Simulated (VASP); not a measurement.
# GaS monolayer and its bilayer, part 6 of 9

What are the lattice, gap and band positions of GaS monolayer, and what does a second sheet change?

VASP 6.6.1, plane waves and PAW; the level of theory is named at each step.

So far, gap on the k-mesh (eV): 2.83 in steps 2, 3 and 5.

## Step 8: A rigid stacking

This step: r2SCAN with rVV10; plane waves and PAW (Ga, S) (VASP 6.6.1).

System of this step: bilayer of GaS monolayer. The cell holds 8 atoms: 4 Ga and 4 S. Cell: a = 3.583 Å, b = 3.583 Å, c = 29.306 Å, α = 90.0°, β = 90.0°, γ = 120.0°. upper sheet same orientation, shifted by (0.00, 0.00). Vacuum lies along c.

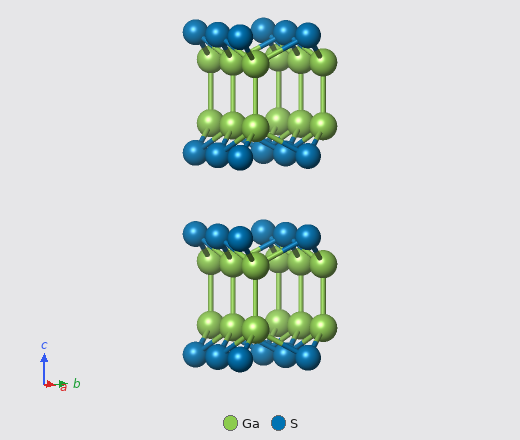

The cell of this step (gallium green, sulfur blue). 3×2×1 cells are drawn.

Two rigid sheets are set at a typed distance in several high-symmetry stackings, to find where to start. The upper sheet is shifted or turned in the plane and never flipped over.

File INCAR:

```
SYSTEM = GaS
PREC = Normal
ENCUT = 350
EDIFF = 1E-05
NELM = 120
ISMEAR = 0
SIGMA = 0.03
LREAL = .FALSE.
ALGO = Normal
METAGGA = R2SCAN
LUSE_VDW = .TRUE.
IVDW_NL = 2
BPARAM = 11.95
CPARAM = 0.0093
LASPH = .TRUE.
NBANDS = 26
LORBIT = 11
LWAVE = .FALSE.
LCHARG = .FALSE.
KPAR = 4
IDIPOL = 3
LDIPOL = .TRUE.
DIPOL = 0.5 0.5 0.5
```

File POSCAR:

```
GaS
1.0
    3.5826026901      0.0000000000      0.0000000000
   -1.7913013451      3.1026249413      0.0000000000
    0.0000000000      0.0000000000     29.3060749880
Ga S
4 4
Direct
    0.3333333300      0.6666666700      0.3270138000
    0.3333333300      0.6666666700      0.4101384000
    0.3333333300      0.6666666700      0.5898616000
    0.3333333300      0.6666666700      0.6729862000
    0.6666666700      0.3333333300      0.2900422500
    0.6666666700      0.3333333300      0.4471099400
    0.6666666700      0.3333333300      0.5528900600
    0.6666666700      0.3333333300      0.7099577500
```

File KPOINTS:

```
Automatic mesh
0
Gamma
12 12 1
0 0 0
```

Potentials, in the order of the species: Ga and S (PBE family, release 64).

The run is started by

```bash
> mpirun -np 4 vasp_std
```

Output:

```text
[banner, memory and clock lines left out]
running    4 mpi-ranks, on    1 nodes
 distrk:  each k-point on    1 cores,    4 groups
 distr:  one band on    1 cores,    1 groups

 POSCAR found type information on POSCAR GaS
 POSCAR found :  2 types and       8 ions
 [... a notice as in an earlier step ...]

 [... a notice as in an earlier step ...]

 LDA part: xc-table for (None), standard interpolation
 POSCAR, INCAR and KPOINTS ok, starting setup
 FFT: planning ... GRIDC
 FFT: planning ... GRID_SOFT
 FFT: planning ... GRID
 WAVECAR not read
 entering main loop
       N       E                     dE             d eps       ncg     rms          rms(c)
Total rVV10 correction in eV:      0.9106783    47.1555796
Total rVV10 correction in eV:      0.9106783    47.1555796
Total rVV10 correction in eV:      0.9106783    47.1555796
Total rVV10 correction in eV:      0.9106783    47.1555796
DAV:   1     0.150136053345E+03    0.15014E+03   -0.10716E+04   988   0.790E+02
DAV:   2    -0.630567139242E+02   -0.21319E+03   -0.20623E+03  1360   0.176E+02
DAV:   3    -0.881340423681E+02   -0.25077E+02   -0.24880E+02  1254   0.667E+01
DAV:   4    -0.889204489827E+02   -0.78641E+00   -0.78446E+00  1328   0.137E+01
DAV:   5    -0.889450464778E+02   -0.24597E-01   -0.24583E-01  1320   0.245E+00    0.140E+01
Total rVV10 correction in eV:      0.9393192    47.1558921
Total rVV10 correction in eV:      0.9393192    47.1558921
Total rVV10 correction in eV:      0.9393192    47.1558921
Total rVV10 correction in eV:      0.9393192    47.1558921
DAV:   6    -0.827812114317E+02    0.61638E+01   -0.23187E+00  1110   0.790E+00    0.110E+01
Total rVV10 correction in eV:      0.9945210    47.1566348
Total rVV10 correction in eV:      0.9945210    47.1566348
Total rVV10 correction in eV:      0.9945210    47.1566348
Total rVV10 correction in eV:      0.9945210    47.1566348
DAV:   7    -0.828381644430E+02   -0.56953E-01   -0.13428E+00  1236   0.521E+00    0.232E+00
Total rVV10 correction in eV:      0.9801966    47.1562756
Total rVV10 correction in eV:      0.9801966    47.1562756
Total rVV10 correction in eV:      0.9801966    47.1562756
Total rVV10 correction in eV:      0.9801966    47.1562756
DAV:   8    -0.827856989724E+02    0.52465E-01   -0.21733E-01  1208   0.219E+00    0.142E+00
Total rVV10 correction in eV:      0.9845986    47.1562305
Total rVV10 correction in eV:      0.9845986    47.1562305
Total rVV10 correction in eV:      0.9845986    47.1562305
Total rVV10 correction in eV:      0.9845986    47.1562305
DAV:   9    -0.827898951057E+02   -0.41961E-02   -0.15895E-02  1318   0.613E-01    0.334E-01
Total rVV10 correction in eV:      0.9881992    47.1561219
Total rVV10 correction in eV:      0.9881992    47.1561219
Total rVV10 correction in eV:      0.9881992    47.1561219
Total rVV10 correction in eV:      0.9881992    47.1561219
DAV:  10    -0.827908129021E+02   -0.91780E-03   -0.17263E-03  1268   0.225E-01    0.110E-01
Total rVV10 correction in eV:      0.9892637    47.1559912
Total rVV10 correction in eV:      0.9892637    47.1559912
Total rVV10 correction in eV:      0.9892637    47.1559912
Total rVV10 correction in eV:      0.9892637    47.1559912
DAV:  11    -0.827915307755E+02   -0.71787E-03   -0.43334E-04  1294   0.112E-01    0.869E-02
Total rVV10 correction in eV:      0.9902240    47.1559156
Total rVV10 correction in eV:      0.9902240    47.1559156
Total rVV10 correction in eV:      0.9902240    47.1559156
Total rVV10 correction in eV:      0.9902240    47.1559156
DAV:  12    -0.827917405333E+02   -0.20976E-03   -0.80455E-05  1278   0.535E-02    0.286E-02
Total rVV10 correction in eV:      0.9906690    47.1558082
Total rVV10 correction in eV:      0.9906690    47.1558082
Total rVV10 correction in eV:      0.9906690    47.1558082
Total rVV10 correction in eV:      0.9906690    47.1558082
DAV:  13    -0.827919501189E+02   -0.20959E-03   -0.47011E-05  1144   0.332E-02    0.238E-02
Total rVV10 correction in eV:      0.9909566    47.1557169
Total rVV10 correction in eV:      0.9909566    47.1557169
Total rVV10 correction in eV:      0.9909566    47.1557169
Total rVV10 correction in eV:      0.9909566    47.1557169
DAV:  14    -0.827921025287E+02   -0.15241E-03   -0.21098E-05  1118   0.233E-02    0.953E-03
Total rVV10 correction in eV:      0.9912365    47.1556083
Total rVV10 correction in eV:      0.9912365    47.1556083
Total rVV10 correction in eV:      0.9912365    47.1556083
Total rVV10 correction in eV:      0.9912365    47.1556083
DAV:  15    -0.827922905744E+02   -0.18805E-03   -0.24746E-05  1110   0.220E-02    0.348E-03
Total rVV10 correction in eV:      0.9913329    47.1555689
Total rVV10 correction in eV:      0.9913329    47.1555689
Total rVV10 correction in eV:      0.9913329    47.1555689
Total rVV10 correction in eV:      0.9913329    47.1555689
DAV:  16    -0.827924074264E+02   -0.11685E-03   -0.14225E-05  1006   0.158E-02    0.554E-03
Total rVV10 correction in eV:      0.9913704    47.1555689
Total rVV10 correction in eV:      0.9913704    47.1555689
Total rVV10 correction in eV:      0.9913704    47.1555689
Total rVV10 correction in eV:      0.9913704    47.1555689
DAV:  17    -0.827924632216E+02   -0.55795E-04   -0.12916E-05   992   0.137E-02    0.509E-03
Total rVV10 correction in eV:      0.9913533    47.1555732
Total rVV10 correction in eV:      0.9913533    47.1555732
Total rVV10 correction in eV:      0.9913533    47.1555732
Total rVV10 correction in eV:      0.9913533    47.1555732
DAV:  18    -0.827924780808E+02   -0.14859E-04   -0.91329E-06   852   0.110E-02    0.169E-03
Total rVV10 correction in eV:      0.9913594    47.1555739
Total rVV10 correction in eV:      0.9913594    47.1555739
Total rVV10 correction in eV:      0.9913594    47.1555739
Total rVV10 correction in eV:      0.9913594    47.1555739
DAV:  19    -0.827924790109E+02   -0.93018E-06   -0.38361E-07   894   0.360E-03
Total rVV10 correction in eV:      0.9913432    47.1555859
Total rVV10 correction in eV:      0.9913432    47.1555859
Total rVV10 correction in eV:      0.9913432    47.1555859
Total rVV10 correction in eV:      0.9913432    47.1555859
Total rVV10 correction in eV:      0.9913411    47.1555944
Total rVV10 correction in eV:      0.9913411    47.1555944
Total rVV10 correction in eV:      0.9913411    47.1555944
Total rVV10 correction in eV:      0.9913411    47.1555944
   1 F= -.82792479E+02 E0= -.82792479E+02  d E =-.439539E-12
```

Wall time 68 s (4 MPI ranks of Intel Xeon 6975P-C (Granite Rapids), shared host); peak memory 1.5 GiB; 3.8 min of CPU time.

Parts of OUTCAR (step 8):

```text
   k-points           NKPTS =     19   k-points in BZ     NKDIM =     19   number of bands    NBANDS=     26

   ENCUT  =  350.0 eV  25.72 Ry    5.07 a.u.   5.46  5.46 44.70*2*pi/ulx,y,z

   NELECT =      36.0000    total number of electrons

 E-fermi :  -1.4711

 k-point     1 :       0.0000    0.0000    0.0000
  band No.  band energies     occupation
    ...
     14      -2.9767      2.00000
     15      -2.9294      2.00000
     16      -2.9294      2.00000
     17      -2.6288      2.00000
     18      -1.6513      2.00000
     19       0.9103      0.00000
     20       1.2834      0.00000
     21       1.9614      0.00000
     22       2.1505      0.00000
     23       3.5810      0.00000
    ...

  Total        0.0105617      0.0105617      2.1937195     -0.0000000      0.0000000      0.0000000
  in kB        0.0519468      0.0519468     10.7896184     -0.0000000      0.0000000      0.0000000
  external PRESSURE =       3.6311706 kB  Pullay stress =       0.0000000 kB

 POSITION                                       TOTAL-FORCE (eV/Angst)
 -----------------------------------------------------------------------------------
     -0.00000      2.06842      9.58349         0.000000     -0.000000     -0.011724
     -0.00000      2.06842     12.01955         0.000000      0.000000     -0.116008
     -0.00000      2.06842     17.28653         0.000000      0.000000      0.116008
     -0.00000      2.06842     19.72258         0.000000     -0.000000      0.011724
      1.79130      1.03421      8.50000        -0.000000     -0.000000      0.006760
      1.79130      1.03421     13.10304        -0.000000     -0.000000     -0.513448
      1.79130      1.03421     16.20304        -0.000000      0.000000      0.513448
      1.79130      1.03421     20.80608        -0.000000     -0.000000     -0.006760
 -----------------------------------------------------------------------------------
    total drift:                                0.000004     -0.000002     -0.000000

  FREE ENERGIE OF THE ION-ELECTRON SYSTEM (eV)
  ---------------------------------------------------
  free  energy   TOTEN  =       -82.7924790109 eV

  energy  without entropy=      -82.7924790109  energy(sigma->0) =      -82.79247901

 vacuum level on the upper side and lower side of the slab         4.247         4.247

[... 2 parts as in an earlier step ...]

[... 14 further parts left out ...]
```

This step gave:

- electronic cycles: 19
- electrons: 36
- free energy (TOTEN): -82.7925 eV
- Fermi energy: -1.471 eV
- gap on the k-mesh: 2.142 eV
- least direct gap on the k-mesh: 2.562 eV

Force by atom:

| atom | x (eV/Å) | y (eV/Å) | z (eV/Å) | size |
| --- | --- | --- | --- | --- |
| Ga1 | 0.000 | 0.000 | -0.012 | 0.012 |
| Ga2 | 0.000 | 0.000 | -0.116 | 0.116 |
| Ga3 | 0.000 | 0.000 | 0.116 | 0.116 |
| Ga4 | 0.000 | 0.000 | 0.012 | 0.012 |
| S5 | 0.000 | 0.000 | 0.007 | 0.007 |
| S6 | 0.000 | 0.000 | -0.513 | 0.513 |
| S7 | 0.000 | 0.000 | 0.513 | 0.513 |
| S8 | 0.000 | 0.000 | -0.007 | 0.007 |

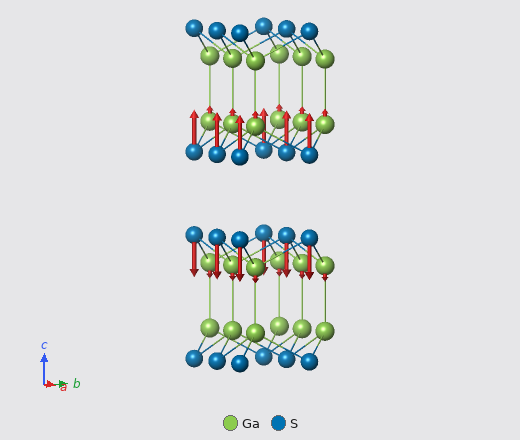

Force as arrows, the longest 0.513 eV/Å. 3×2×1 cells are drawn.

Energy at zero smearing: -82.79248 eV.

## Step 9: A rigid stacking

INCAR is that of step 8.

File POSCAR:

```
GaS
1.0
    3.5826026901      0.0000000000      0.0000000000
   -1.7913013451      3.1026249413      0.0000000000
    0.0000000000      0.0000000000     29.3060749880
Ga S
4 4
Direct
    0.3333333300      0.6666666700      0.3270138000
    0.3333333300      0.6666666700      0.4101384000
    0.6666666700      0.3333333300      0.5898616000
    0.6666666700      0.3333333300      0.6729862000
    0.6666666700      0.3333333300      0.2900422500
    0.6666666700      0.3333333300      0.4471099400
    0.0000000000      1.0000000000      0.5528900600
    0.0000000000      1.0000000000      0.7099577500
```

KPOINTS is that of step 8.

The run is started by

```bash
> mpirun -np 4 vasp_std
```

Output:

```text
[... set-up lines as in an earlier step ...]
 entering main loop
       N       E                     dE             d eps       ncg     rms          rms(c)
Total rVV10 correction in eV:      0.9097648    47.1555779
Total rVV10 correction in eV:      0.9097648    47.1555779
Total rVV10 correction in eV:      0.9097648    47.1555779
Total rVV10 correction in eV:      0.9097648    47.1555779
DAV:   1     0.150455054173E+03    0.15046E+03   -0.10716E+04   988   0.791E+02
DAV:   2    -0.631823705502E+02   -0.21364E+03   -0.20695E+03  1360   0.177E+02
DAV:   3    -0.882851373290E+02   -0.25103E+02   -0.24901E+02  1274   0.666E+01
DAV:   4    -0.890545916726E+02   -0.76945E+00   -0.76762E+00  1314   0.136E+01
DAV:   5    -0.890800174199E+02   -0.25426E-01   -0.25406E-01  1306   0.247E+00    0.137E+01
Total rVV10 correction in eV:      0.9377598    47.1559825
Total rVV10 correction in eV:      0.9377598    47.1559825
Total rVV10 correction in eV:      0.9377598    47.1559825
Total rVV10 correction in eV:      0.9377598    47.1559825
[...]
Total rVV10 correction in eV:      0.9872611    47.1555687
DAV:  18    -0.830060728698E+02   -0.41527E-04   -0.82053E-06   934   0.988E-03    0.444E-03
Total rVV10 correction in eV:      0.9872417    47.1555736
Total rVV10 correction in eV:      0.9872417    47.1555736
Total rVV10 correction in eV:      0.9872417    47.1555736
Total rVV10 correction in eV:      0.9872417    47.1555736
DAV:  19    -0.830060846638E+02   -0.11794E-04   -0.22495E-06   898   0.652E-03    0.154E-03
Total rVV10 correction in eV:      0.9872346    47.1555791
Total rVV10 correction in eV:      0.9872346    47.1555791
Total rVV10 correction in eV:      0.9872346    47.1555791
Total rVV10 correction in eV:      0.9872346    47.1555791
DAV:  20    -0.830060909395E+02   -0.62757E-05   -0.44514E-07   714   0.445E-03
Total rVV10 correction in eV:      0.9872137    47.1555957
Total rVV10 correction in eV:      0.9872137    47.1555957
Total rVV10 correction in eV:      0.9872137    47.1555957
Total rVV10 correction in eV:      0.9872137    47.1555957
Total rVV10 correction in eV:      0.9872138    47.1555982
Total rVV10 correction in eV:      0.9872138    47.1555982
Total rVV10 correction in eV:      0.9872138    47.1555982
Total rVV10 correction in eV:      0.9872138    47.1555982
   1 F= -.83006091E+02 E0= -.83006091E+02  d E =-.345253E-15
```

Elapsed: 69 s, on 4 MPI ranks; peak memory 1.5 GiB; 3.8 min of CPU time.

OUTCAR, selected parts (step 9):

```text
  Total        0.1227012      0.1227012      0.0281259     -0.0000000      0.0000000      0.0000000
  in kB        0.6034953      0.6034953      0.1383346     -0.0000000      0.0000000      0.0000000
  external PRESSURE =       0.4484417 kB  Pullay stress =       0.0000000 kB

 POSITION                                       TOTAL-FORCE (eV/Angst)
 -----------------------------------------------------------------------------------
     -0.00000      2.06842      9.58349         0.000000      0.000000     -0.006244
     -0.00000      2.06842     12.01955         0.000000      0.000000      0.013200
      1.79130      1.03421     17.28653        -0.000000     -0.000000     -0.009776
      1.79130      1.03421     19.72258         0.000000      0.000000      0.005219
      1.79130      1.03421      8.50000         0.000000      0.000000      0.006154
      1.79130      1.03421     13.10304        -0.000000      0.000000     -0.049750
      0.00000      0.00000     16.20304        -0.000000      0.000000      0.046994
      0.00000      0.00000     20.80608         0.000000     -0.000000     -0.005797
 -----------------------------------------------------------------------------------
    total drift:                               -0.000006     -0.000011      0.001690

  FREE ENERGIE OF THE ION-ELECTRON SYSTEM (eV)
  ---------------------------------------------------
  free  energy   TOTEN  =       -83.0060909395 eV

  energy  without entropy=      -83.0060909395  energy(sigma->0) =      -83.00609094

[... 2 parts as in an earlier step ...]

[... 1 further part left out ...]
[key lines of the parts left out:]
E-fermi :  -1.6331
```

Energy at zero smearing: -83.00609 eV.

## Step 10: A rigid stacking

INCAR is that of step 9.

Edit POSCAR of step 9 so:

```diff
@@ -14,3 +14,3 @@
     0.6666666700      0.3333333300      0.4471099400
-    0.0000000000      1.0000000000      0.5528900600
-    0.0000000000      1.0000000000      0.7099577500
+    0.3333333300      0.6666666700      0.5528900600
+    0.3333333300      0.6666666700      0.7099577500
```

KPOINTS is that of step 9.

The run is started by

```bash
> mpirun -np 4 vasp_std
```

Output:

```text
[... set-up lines as in an earlier step ...]
 entering main loop
       N       E                     dE             d eps       ncg     rms          rms(c)
Total rVV10 correction in eV:      0.9099226    47.1555779
Total rVV10 correction in eV:      0.9099226    47.1555779
Total rVV10 correction in eV:      0.9099226    47.1555779
Total rVV10 correction in eV:      0.9099226    47.1555779
DAV:   1     0.149417491518E+03    0.14942E+03   -0.10715E+04   988   0.790E+02
DAV:   2    -0.637632722491E+02   -0.21318E+03   -0.20661E+03  1374   0.177E+02
DAV:   3    -0.883017478626E+02   -0.24538E+02   -0.24336E+02  1256   0.661E+01
DAV:   4    -0.890555471764E+02   -0.75380E+00   -0.75207E+00  1340   0.134E+01
DAV:   5    -0.890799405467E+02   -0.24393E-01   -0.24384E-01  1310   0.243E+00    0.137E+01
Total rVV10 correction in eV:      0.9378829    47.1559821
Total rVV10 correction in eV:      0.9378829    47.1559821
Total rVV10 correction in eV:      0.9378829    47.1559821
Total rVV10 correction in eV:      0.9378829    47.1559821
[...]
Total rVV10 correction in eV:      0.9872746    47.1555680
DAV:  18    -0.830060881267E+02   -0.35715E-04   -0.59501E-06   900   0.966E-03    0.558E-03
Total rVV10 correction in eV:      0.9872565    47.1555730
Total rVV10 correction in eV:      0.9872565    47.1555730
Total rVV10 correction in eV:      0.9872565    47.1555730
Total rVV10 correction in eV:      0.9872565    47.1555730
DAV:  19    -0.830061003455E+02   -0.12219E-04   -0.34488E-06   836   0.793E-03    0.171E-03
Total rVV10 correction in eV:      0.9872532    47.1555797
Total rVV10 correction in eV:      0.9872532    47.1555797
Total rVV10 correction in eV:      0.9872532    47.1555797
Total rVV10 correction in eV:      0.9872532    47.1555797
DAV:  20    -0.830061061001E+02   -0.57545E-05   -0.58767E-07   774   0.448E-03
Total rVV10 correction in eV:      0.9872349    47.1555944
Total rVV10 correction in eV:      0.9872349    47.1555944
Total rVV10 correction in eV:      0.9872349    47.1555944
Total rVV10 correction in eV:      0.9872349    47.1555944
Total rVV10 correction in eV:      0.9872327    47.1555993
Total rVV10 correction in eV:      0.9872327    47.1555993
Total rVV10 correction in eV:      0.9872327    47.1555993
Total rVV10 correction in eV:      0.9872327    47.1555993
   1 F= -.83006106E+02 E0= -.83006106E+02  d E =-.127102E-13
```

The job ended after 70 s (4 MPI ranks; peak memory 1.5 GiB).

OUTCAR, selected parts (step 10):

```text
  Total        0.1043133      0.1043133      0.0753726     -0.0000000      0.0000000      0.0000000
  in kB        0.5130557      0.5130557      0.3707135     -0.0000000      0.0000000      0.0000000
  external PRESSURE =       0.4656083 kB  Pullay stress =       0.0000000 kB

 POSITION                                       TOTAL-FORCE (eV/Angst)
 -----------------------------------------------------------------------------------
     -0.00000      2.06842      9.58349        -0.000000     -0.000000     -0.006394
     -0.00000      2.06842     12.01955         0.000000      0.000000      0.008392
      1.79130      1.03421     17.28653        -0.000000      0.000000     -0.008392
      1.79130      1.03421     19.72258         0.000000     -0.000000      0.006394
      1.79130      1.03421      8.50000        -0.000000      0.000000      0.006323
      1.79130      1.03421     13.10304         0.000000      0.000000     -0.055298
     -0.00000      2.06842     16.20304        -0.000000     -0.000000      0.055298
     -0.00000      2.06842     20.80608         0.000000     -0.000000     -0.006323
 -----------------------------------------------------------------------------------
    total drift:                                0.000000     -0.000000      0.000000

  FREE ENERGIE OF THE ION-ELECTRON SYSTEM (eV)
  ---------------------------------------------------
  free  energy   TOTEN  =       -83.0061061001 eV

  energy  without entropy=      -83.0061061001  energy(sigma->0) =      -83.00610610

[... 2 parts as in an earlier step ...]

[... 1 further part left out ...]
[key lines of the parts left out:]
E-fermi :  -1.6475
```

Energy at zero smearing: -83.00611 eV.

(Continued in part 7 of 9.)

[Lines on the potential files, build, host, timing and source positions are cut from VASP's logs without a mark.]

[Logs are printed without paths, hosts, clocks, repeated set-up lines and the standing remarks that a program may print on its own settings, such as how far it seeks lower states.]

[Hosts, paths, dates, database ids (printed as entryN), source tags and the programs' standing remarks are cut or masked in the printed files.]

[Runs that stopped without an error message from VASP are left out.]

[In band tables of VASP the shares of atoms and orbitals are scaled to a sum of 1 inside the atoms' spheres.]
